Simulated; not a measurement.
# H₂O···CH₆N₂Si: what the fields show

The calculation's input:

```
crystal:
  periodic: [false, false, false]
  atoms:
    - { symbol: H, position_ang: [0.648868, 2.274667, 1.375267] }
    - { symbol: "N", position_ang: [-0.055689, 0.077135, 1.236278] }
    - { symbol: C, position_ang: [-0.146335, -0.30548, -0.00622] }
    - { symbol: Si, position_ang: [-0.902545, -1.982801, -0.550656] }
    - { symbol: "N", position_ang: [0.268666, 0.541342, -0.998287] }
    - { symbol: H, position_ang: [0.534836, 1.495164, -0.73821] }
    - { symbol: O, position_ang: [1.164073, 2.94556, 0.880609] }
    - { symbol: H, position_ang: [-0.345725, -0.67823, 1.868658] }
    - { symbol: H, position_ang: [-0.724009, -2.932206, 0.593758] }
    - { symbol: H, position_ang: [-0.2127, -2.52422, -1.76937] }
    - { symbol: H, position_ang: [-2.366305, -1.83914, -0.85463] }
    - { symbol: H, position_ang: [0.0664, 0.347062, -1.972603] }
    - { symbol: H, position_ang: [2.070365, 2.581146, 0.935506] }
magnetization:
  spin_polarized: true
basis:
  gaussian: { orbitals: "6-31G*" }
hamiltonian:
  xc: pbe
  dispersion: d4
relax:
  f_tol: 0.03
  max_steps: 50
output:
  orbitals: {}
```

Launched as:

```sh
dft run input.yaml --threads 4 --pin off --max-ram 5120MiB --backend cpu --events-out ev --progress --plain --runs-dir out
```

The fields are those of the run's last geometry, not of the input's.

These are results of an electronic-structure code, UKS PBE-D4/6-31G*, not measurements.

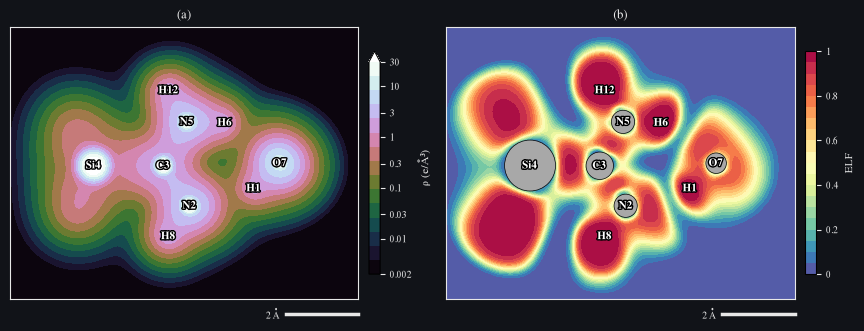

Figure 1. (a) total electron density; (b) ELF on the plane of atoms C3, N2 and H8. Grey discs cover the atomic cores in the ELF map.

Q: What does the map show?

A:
- The section cuts through H, N, C, Si and O sites.
- N2···H1 (1.83 Å): the density falls to about 0.28 e/Å³ on the way; the ELF dips to about 0.20 between them; by its geometry a hydrogen bond between the two molecules, with no shared pair.
- C–N (1.31 Å): the density is about 2.6 e/Å³ at the midpoint; the ELF peaks at about 0.90 between the atoms; localised, covalent bonding.
- C–Si (1.92 Å): ρ at the midpoint is about 0.91 e/Å³; the ELF peaks at about 0.95 between the atoms, as expected for localised, covalent bonding.
- O–H (1.01 Å): ρ is about 3.4 e/Å³ halfway; the ELF climbs to about 1 towards the hydrogen, as it does in any bond to H (a covalent bond by its length).
- C–N (1.37 Å): ρ at the midpoint is about 2.3 e/Å³; the ELF peaks at about 0.90 between the atoms (a covalent bond).
- The ELF also peaks beside O7, away from the bonds: lone-pair regions.

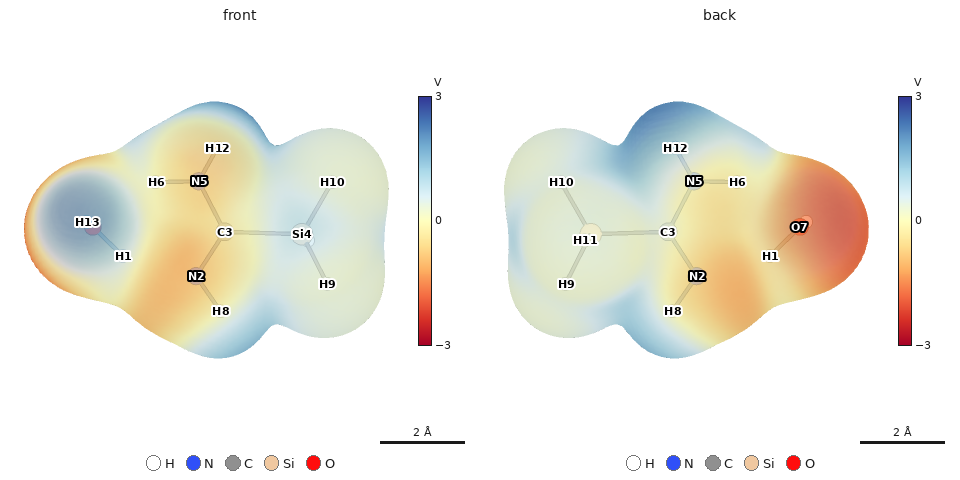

Figure 2. The molecular electrostatic potential painted on the density surface at 0.002 e/bohr³, seen from the front and from behind; red is negative and blue positive.

Q: Which sites attract a positive test charge, and which a negative one?

A: A positive charge is drawn to the negative regions and a negative charge to the positive ones. The most negative region (about −2.0 V, or −46 kcal/mol for a unit charge) lies over O7, the most positive (about +2.2 V, or +51 kcal/mol for a unit charge) over H12. O7 is a likely acceptor of a hydrogen bond.

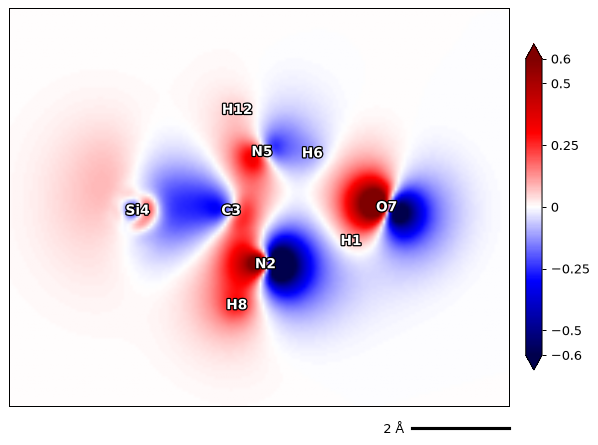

Figure 3. The HOMO−1 on the plane of atoms C3, N2 and H8 (values in Å⁻³ᐟ²; the overall sign is arbitrary).

Q: Where does this orbital lie, and at what energy?

A: By Hirshfeld shares it lies mainly on O7 (about 35 %), N2 (about 35 %), C3 (about 5 %) and Si4 (about 5 %). Its energy is −5.68 eV.

The PBE-D4/6-31G* relaxation behind this (13 atoms in its input) needed 32 s (wall time) on 4 threads of Arm Neoverse N1, with a peak memory of 0.19 GiB. The host was shared, so the time is rough. The program was a development build.
